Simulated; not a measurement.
**CsZnH3: a trial structure relaxed**

Where does this trial cell of CsZnH3 go when cell and atoms are let free?

Computed with an electronic-structure code (DFT PBE, scalar-relativistic, plane waves, PAW, unless a step's input says otherwise).

2 further runs of the same task are left out: 1 that didn't finish, 1 set aside as unsound or not needed.

### Step 1. Starting point

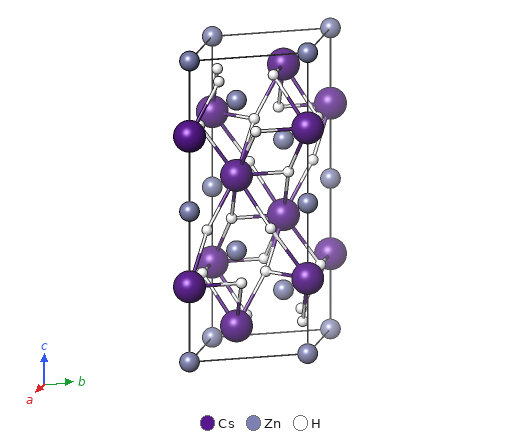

The starting structure, seen slightly off an axis (caesium purple, zinc blue, hydrogen white). Atoms on the faces are drawn again on the opposite ones. The cell drawn here is the conventional one.

As a file:

```cif
data_structure
_symmetry_space_group_name_H-M 'R-3c:H'
_symmetry_Int_Tables_number 167
_cell_length_a 6.5094
_cell_length_b 6.5094
_cell_length_c 15.9448
_cell_angle_alpha 90.000
_cell_angle_beta 90.000
_cell_angle_gamma 120.000
_cell_volume 585.11
loop_
_atom_site_label
_atom_site_type_symbol
_atom_site_symmetry_multiplicity
_atom_site_Wyckoff_symbol
_atom_site_fract_x
_atom_site_fract_y
_atom_site_fract_z
_atom_site_occupancy
Cs1 Cs 6 a 0.00000 0.00000 0.25000 1
Zn1 Zn 6 b 0.66667 0.33333 0.33333 1
H1 H 18 e 0.89377 0.22710 0.41667 1
```

Recipe of the guess: perovskite family, tilts a-a-a- (R-3c, No. 167). Its size is a rough estimate.

### Step 2. Probe: one point on a coarse mesh

input.yaml reads:

```yaml
crystal:
  lattice:
    - [3.25472254, 1.87911493, 5.31493965]
    - [-3.25472254, 1.87911493, 5.31493965]
    - [0.0, -3.75822987, 5.31493965]
  atoms:
    - { symbol: Cs, position: [0.75, 0.75, 0.75] }
    - { symbol: Cs, position: [0.25, 0.25, 0.25] }
    - { symbol: Zn, position: [0.5, 0.5, 0.5] }
    - { symbol: Zn, position: [0.0, 0.0, 0.0] }
    - { symbol: H, position: [0.81043291, 0.25, 0.68956709] }
    - { symbol: H, position: [0.68956709, 0.81043291, 0.25] }
    - { symbol: H, position: [0.25, 0.68956709, 0.81043291] }
    - { symbol: H, position: [0.18956709, 0.75, 0.31043291] }
    - { symbol: H, position: [0.31043291, 0.18956709, 0.75] }
    - { symbol: H, position: [0.75, 0.31043291, 0.18956709] }
basis:
  ecutwfc: 420
kpoints:
  mp_grid: { grid: [4, 4, 4] }
hamiltonian:
  xc: pbe
scf:
  occupations: { method: gaussian, width: 0.1 }
  lower_state_search: "off"
output:
  forces: true
  stress: true
  eigenvalues: true
```

Run with:

```console
> dft run input.yaml --threads 1 --pin off --max-ram 2560MiB --backend cpu --events-out ev --progress --plain --runs-dir out
```

Log, shortened:

```text
[...]
SCF converged after 6 iterations
Free energy (F): -18072.114469 eV
[...]
E sigma→0 (E₀):  -18072.110989 eV
Entropy (-TS):   -0.006960 eV (-0.696 meV/atom)
Fermi energy:    2.678270 eV
[...]
--- Forces (eV/Å), atoms counted from 1 ---
  atom   1  Cs    -0.00000000    -0.00000000     0.00000000
  atom   2  Cs     0.00000000    -0.00000000    -0.00000000
  atom   3  Zn     0.00000000     0.00000000    -0.00000000
  atom   4  Zn     0.00000000    -0.00000000    -0.00000000
  atom   5  H     -0.24304586    -0.42096779    -0.00000000
  atom   6  H      0.48609173    -0.00000000     0.00000000
  atom   7  H     -0.24304586     0.42096779     0.00000000
  atom   8  H      0.24304586     0.42096779     0.00000000
[...]
--- Stress (GPa, compression-positive) ---
       -5.585165       0.000000      -0.000000
       -0.000000      -5.585165       0.000000
       -0.000000       0.000000      -6.222241
  P = ⅓ Tr σ = -5.7975 GPa (-57.975 kbar)
--- Band table (eV; the first three rows and the last of 13) ---
[...]
```

Run time: 10 s. Hardware: 1 thread of Arm Neoverse N1, shared host; peak memory 0.44 GiB.

From the probe: pressure -5.8 GPa, largest force 0.49 eV/Å, gap on this mesh none (metal). A cheap, loose relaxation comes first.

(Part 1 of 3 ends here.)
